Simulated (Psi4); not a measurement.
# A workflow on CH4Zn (ZnMeH)

We compute a geometry optimisation (wB97X-D/def2-SVP), then the harmonic vibrations of CH4Zn (ZnMeH). The job is set up through an ASE script.

The results are computed with Psi4 1.11.

## 1. The molecule

The species is CH4Zn (6 atoms), meant as a singlet with charge 0. As SMILES, `[H][Zn][CH3]`. The shape comes from GFN2-xTB, which is rough for such elements, and wasn't checked as a minimum. The run starts from this shape.

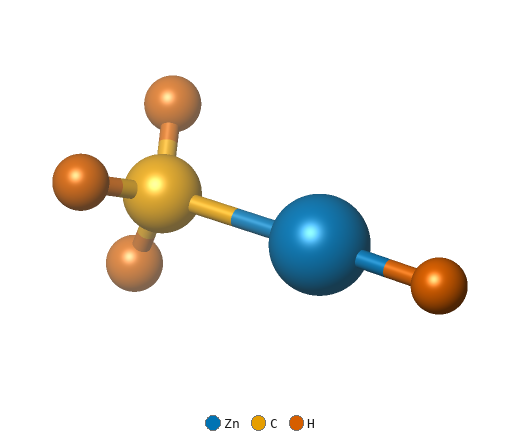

The structure, seen from a chosen angle (zinc blue, carbon amber, hydrogen orange).

## 2. A geometry optimisation at wB97X-D/def2-SVP (density fitting) (run 1)

File ch4zn.xyz:

```xyz
6
CH4Zn
Zn    -0.013990     0.012770    -1.289600
C      0.002130     0.000530     0.717490
H     -0.435830     0.896670     1.149410
H      1.008440    -0.071050     1.121990
H     -0.552070    -0.838390     1.131540
H     -0.008670    -0.000540    -2.830840
```

File run_ase.py:

```python
import numpy as np
from ase.calculators.psi4 import Psi4
from ase.io import read
from ase.optimize import FIRE

a = read('ch4zn.xyz')
calc = Psi4(atoms=a, method='wb97x-d', basis='def2-SVP', memory='1600MB', num_threads=1, charge=0, multiplicity=1, label='ch4zn')
a.calc = calc

opt = FIRE(a)
done = opt.run(fmax=0.01, steps=60)
print('converged:', done)
for s, p in zip(a.symbols, a.positions):
    print(f'{s:2s} {p[0]:12.6f} {p[1]:12.6f} {p[2]:12.6f}')
```

Started as:

```console
$ python run_ase.py
```

ch4zn.dat, shortened:

```text
[...]
  Running in c1 symmetry.
[...]
  Nuclear repulsion =   88.745997326754733
[...]
  Multiplicity = 1
[...]
  Nalpha       = 20
  Nbeta        = 20
[...]
    Number of basis functions: 65
[...]
   @DF-RKS iter   1: -1817.85563850623430   -1.90967e+00   3.41433e-02 DIIS/ADIIS
[...]
   @DF-RKS iter  12: -1819.64139588470925   -4.09273e-12   3.77838e-09 DIIS
[...]
    Orbital Energies [Eh]
    ---------------------
    Doubly Occupied:
       1A   -347.515945     2A    -42.389854     3A    -37.361372
       4A    -37.361370     5A    -37.359954     6A    -10.268649
       7A     -4.930328     8A     -3.316154     9A     -3.316150
      10A     -3.311540    11A     -0.753949    12A     -0.588983
      13A     -0.581027    14A     -0.580994    15A     -0.580552
      16A     -0.580529    17A     -0.458034    18A     -0.458028
      19A     -0.409009    20A     -0.339778
[...]
  @DF-RKS Final Energy: -1819.64139588470925
   => Energetics <=
    Nuclear Repulsion Energy =             88.7459973267547326
    One-Electron Energy =               -2712.2274143448776158
    Two-Electron Energy =                 861.5782984153661346
    DFT Exchange-Correlation Energy =     -57.7371993914849782
    Empirical Dispersion Energy =          -0.0010778904675054
    VV10 Nonlocal Energy =                  0.0000000000000000
    Total Energy =                      -1819.6413958847092545
[...]
 Multipole Moments:
 ------------------------------------------------------------------------------------
     Multipole            Electronic (a.u.)      Nuclear  (a.u.)        Total (a.u.)
 ------------------------------------------------------------------------------------
 L = 1.  Multiply by 2.5417464519 to convert [e a0] to [Debye]
 Dipole X            :         -0.0389101            0.0377486           -0.0011616
 Dipole Y            :          0.0295165           -0.0273741            0.0021423
 Dipole Z            :         -5.0000384            5.1406693            0.1406309
 Magnitude           :                                                    0.1406520
[...]
  -Total Gradient:
     Atom            X                  Y                   Z
    ------   -----------------  -----------------  -----------------
       1       -0.000048006301     0.000060940834    -0.000040114320
       2       -0.000071076332     0.000053316548    -0.000091299348
       3        0.000001228771    -0.000018697564    -0.000063244400
       4       -0.000009897153    -0.000004540514    -0.000154073477
       5       -0.000006568634     0.000044790392    -0.000131539563
       6        0.000055444222    -0.000070561093     0.000060160368
[...]
```

The script printed:

```text
Step     Time          Energy          fmax
FIRE:    0 hh:mm:ss   -49514.919203        1.082017
FIRE:    1 hh:mm:ss   -49514.941367        0.562591
FIRE:    2 hh:mm:ss   -49514.946987        0.464027
FIRE:    3 hh:mm:ss   -49514.948227        0.402041
FIRE:    4 hh:mm:ss   -49514.950306        0.287100
FIRE:    5 hh:mm:ss   -49514.952482        0.218974
FIRE:    6 hh:mm:ss   -49514.954158        0.197871
FIRE:    7 hh:mm:ss   -49514.955279        0.194377
FIRE:    8 hh:mm:ss   -49514.956256        0.232091
FIRE:    9 hh:mm:ss   -49514.957646        0.250911
FIRE:   10 hh:mm:ss   -49514.959810        0.201863
FIRE:   11 hh:mm:ss   -49514.962049        0.120391
FIRE:   12 hh:mm:ss   -49514.963293        0.102190
FIRE:   13 hh:mm:ss   -49514.963414        0.183341
FIRE:   14 hh:mm:ss   -49514.963485        0.169084
FIRE:   15 hh:mm:ss   -49514.963602        0.141672
FIRE:   16 hh:mm:ss   -49514.963713        0.103247
FIRE:   17 hh:mm:ss   -49514.963771        0.056909
FIRE:   18 hh:mm:ss   -49514.963762        0.034476
FIRE:   19 hh:mm:ss   -49514.963741        0.041098
FIRE:   20 hh:mm:ss   -49514.963742        0.040356
FIRE:   21 hh:mm:ss   -49514.963745        0.038885
FIRE:   22 hh:mm:ss   -49514.963746        0.036716
FIRE:   23 hh:mm:ss   -49514.963752        0.033892
FIRE:   24 hh:mm:ss   -49514.963754        0.030469
FIRE:   25 hh:mm:ss   -49514.963759        0.026531
FIRE:   26 hh:mm:ss   -49514.963760        0.025694
FIRE:   27 hh:mm:ss   -49514.963766        0.025761
FIRE:   28 hh:mm:ss   -49514.963771        0.025768
FIRE:   29 hh:mm:ss   -49514.963775        0.025660
FIRE:   30 hh:mm:ss   -49514.963781        0.025352
FIRE:   31 hh:mm:ss   -49514.963787        0.024734
FIRE:   32 hh:mm:ss   -49514.963795        0.023699
FIRE:   33 hh:mm:ss   -49514.963813        0.022133
FIRE:   34 hh:mm:ss   -49514.963842        0.021006
FIRE:   35 hh:mm:ss   -49514.963883        0.019074
FIRE:   36 hh:mm:ss   -49514.963935        0.013731
FIRE:   37 hh:mm:ss   -49514.963989        0.010158
FIRE:   38 hh:mm:ss   -49514.964037        0.011623
FIRE:   39 hh:mm:ss   -49514.964090        0.013204
FIRE:   40 hh:mm:ss   -49514.964191        0.012495
FIRE:   41 hh:mm:ss   -49514.964449        0.007943
converged: True
Zn    -0.008737     0.006152    -1.238243
C      0.002419    -0.000189     0.703889
H     -0.446715     0.916985     1.119553
H      1.028951    -0.071011     1.100277
H     -0.564460    -0.855096     1.108476
H     -0.012372     0.004479    -2.783335
```

Wall time 4.3 min (1 thread of AMD EPYC 7R43 (Zen 3), shared host); peak memory 1.2 GiB.

The path in brief:

```csv
step,energy from the first frame kept (eV),largest force (eV/Å)
0,0.0000,1.0820
2,-0.0278,0.4640
4,-0.0311,0.2871
6,-0.0350,0.1979
8,-0.0371,0.2321
10,-0.0406,0.2019
12,-0.0441,0.1022
14,-0.0443,0.1691
16,-0.0445,0.1032
18,-0.0446,0.0345
20,-0.0445,0.0404
22,-0.0445,0.0367
24,-0.0446,0.0305
26,-0.0446,0.0257
28,-0.0446,0.0258
30,-0.0446,0.0254
32,-0.0446,0.0237
34,-0.0446,0.0210
36,-0.0447,0.0137
38,-0.0448,0.0116
40,-0.0450,0.0125
41,-0.0452,0.0079
```

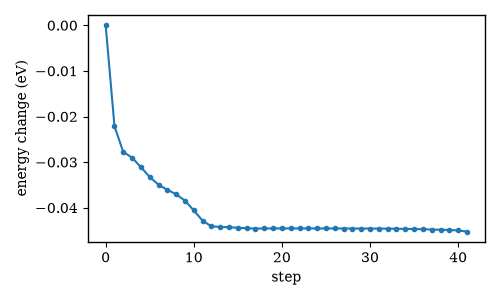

Energy along the run.

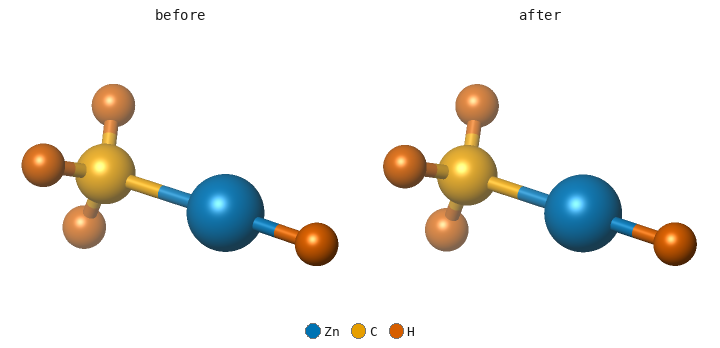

Before and after, at one scale.

After the run. Bond lengths: Zn1–C2 1.942 Å, C2–H3 1.103 Å, C2–H4 1.103 Å, C2–H5 1.103 Å, Zn1–H6 1.545 Å. Angles: Zn1–C2–H3 111.8°, Zn1–C2–H4 111.4°, Zn1–C2–H5 111.5°, C2–Zn1–H6 179.7°, H3–C2–H4 107.3°, H3–C2–H5 107.3°, H4–C2–H5 107.3°.

## 3. The harmonic vibrations at wB97X-D/def2-SVP (density fitting) (run 2)

File ch4zn.xyz:

```xyz
6
CH4Zn
Zn    -0.012899     0.011442    -1.276920
C     -0.001743     0.005100     0.665212
H     -0.450876     0.922274     1.080876
H      1.024789    -0.065721     1.061600
H     -0.568621    -0.849807     1.069799
H     -0.016533     0.009769    -2.822013
```

File run.py:

```python
import numpy as np
from ase.calculators.psi4 import Psi4
from ase.io import read
from ase.vibrations import Vibrations

a = read('ch4zn.xyz')
calc = Psi4(atoms=a, method='wb97x-d', basis='def2-SVP', memory='1600MB', num_threads=1, charge=0, multiplicity=1, label='calc')
a.calc = calc

vib = Vibrations(a, delta=0.01)
vib.run()
vib.summary()
```

Started as:

```console
$ python run.py
```

calc.dat, shortened:

```text
[...]
  Running in c1 symmetry.
[...]
  Nuclear repulsion =   88.816492121971876
[...]
  Multiplicity = 1
[...]
  Nalpha       = 20
  Nbeta        = 20
[...]
    Number of basis functions: 65
[...]
   @DF-RKS iter   1: -1817.85718838068283   -1.90663e+00   3.41410e-02 DIIS/ADIIS
[...]
   @DF-RKS iter  12: -1819.64137122269835   -1.36424e-12   3.80653e-09 DIIS
[...]
  @DF-RKS Final Energy: -1819.64137122269835
   => Energetics <=
    Nuclear Repulsion Energy =             88.8164921219718764
    One-Electron Energy =               -2712.3653856967207503
    Two-Electron Energy =                 861.6468853191640846
    DFT Exchange-Correlation Energy =     -57.7382836404515274
    Empirical Dispersion Energy =          -0.0010793266619297
    VV10 Nonlocal Energy =                  0.0000000000000000
    Total Energy =                      -1819.6413712226983534
[...]
 Multipole Moments:
 ------------------------------------------------------------------------------------
     Multipole            Electronic (a.u.)      Nuclear  (a.u.)        Total (a.u.)
 ------------------------------------------------------------------------------------
 L = 1.  Multiply by 2.5417464519 to convert [e a0] to [Debye]
 Dipole X            :         -0.0389302            0.0377500           -0.0011802
 Dipole Y            :          0.0295275           -0.0273744            0.0021530
 Dipole Z            :         -5.0181162            5.1500388            0.1319225
 Magnitude           :                                                    0.1319454
[...]
  -Total Gradient:
     Atom            X                  Y                   Z
    ------   -----------------  -----------------  -----------------
       1       -0.000054152371     0.000059962515    -0.002499869575
       2       -0.000074321843     0.000055780045    -0.000044907131
       3       -0.000001616997    -0.000022563846    -0.000090512057
       4       -0.000012704571     0.000001361644    -0.000179222740
       5       -0.000007988193     0.000048224996    -0.000158235240
       6        0.000062018734    -0.000069085600     0.002607924555
[...]
```

The script printed:

```text
---------------------
  #    meV     cm^-1
---------------------
  0   21.3i    171.6i
  1   13.4i    107.9i
  2    3.5i     28.2i
  3    3.5      27.9
  4    7.8      63.0
  5   10.2      82.0
  6   46.3     373.1
  7   52.8     426.1
  8   70.8     570.9
  9   85.5     689.6
 10   86.8     700.0
 11  151.4    1221.2
 12  178.5    1439.8
 13  178.8    1441.8
 14  232.8    1877.4
 15  376.8    3039.0
 16  389.3    3140.0
 17  389.3    3140.3
---------------------
Zero-point energy: 1.130 eV
```

Wall time 3.6 min (1 thread of AMD EPYC 7R43 (Zen 3), shared host); peak memory 1.1 GiB.

## 4. What came out

| quantity | value |
| --- | --- |
| run 1, wB97X-D/def2-SVP: total energy at the end | -1819.64140 Eh |
| run 1, wB97X-D/def2-SVP: dipole moment | 0.36 D |
| run 1, wB97X-D/def2-SVP: HOMO energy | -9.25 eV |
| run 1, wB97X-D/def2-SVP: LUMO energy | 2.36 eV |
| run 1, wB97X-D/def2-SVP: HOMO–LUMO gap | 11.60 eV |
| run 1, wB97X-D/def2-SVP: dispersion energy | -2.83 kJ/mol |

In words: The optimisation (run 1, wB97X-D/def2-SVP) took 41 steps and changed the energy by -0.045 eV.
